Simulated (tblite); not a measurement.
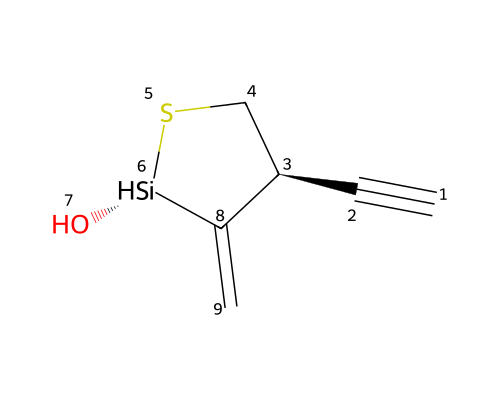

Skeletal drawing with numbered atoms; wedges and dashes mark any stereocentres. The configuration is that of a computed structure (GFN2-xTB).

What are the Cahn–Ingold–Prelog descriptors?

Answer. C3: S; Si6: R.

Cost: the GFN2-xTB harmonic vibrations run behind this (17 atoms in its input) took 1.4 s of wall time on one thread of Arm Neoverse N1, with a peak memory of 0.18 GiB. The host was shared, so the time is rough.
